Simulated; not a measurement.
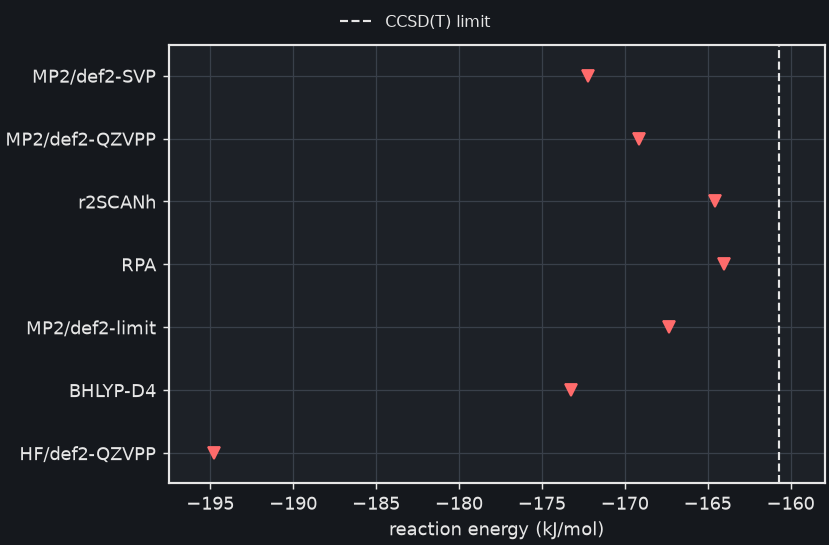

Electronic reaction energy of CH₅AlF₂Si (FC[SiH](F)[AlH2]) + HF (F) → CH₃F₃Si (FC[SiH](F)F) + AlH₃ ([AlH3]) (SMILES in brackets) at several levels (functionals in def2-TZVPP unless a basis is named), isolated molecules at PBE0-D4 triple-zeta geometries, minima by their frequencies, no zero-point or thermal terms. The line is frozen-core CCSD(T) at the basis limit (MP2 extrapolated from triple and quadruple zeta, plus CCSD(T) less MP2 in a smaller set). RPA holds a correlation term that converges slowly with the basis, so part of the distance to the limit is basis error. No dispersion term is added to r2SCANh. The distance of MP2/def2-SVP and MP2/def2-QZVPP to the limit includes basis error.

Q: Which level comes closest to the line (CCSD(T) limit), and which misses most?

A: Closest RPA (−164.0 kJ/mol), against −160.7 kJ/mol; farthest HF/def2-QZVPP (−194.8 kJ/mol).

Q: Give the values.

A:
```csv
level,kJ/mol,less CCSD(T) limit
MP2/def2-SVP,−172.2,−11.5
MP2/def2-QZVPP,−169.2,−8.5
r2SCANh,−164.6,−3.9
RPA,−164.0,−3.3
MP2/def2-limit,−167.3,−6.6
BHLYP-D4,−173.3,−12.6
HF/def2-QZVPP,−194.8,−34.1
CCSD(T) limit,−160.7,0.0
```

Caveats: one conformer of each flexible molecule.
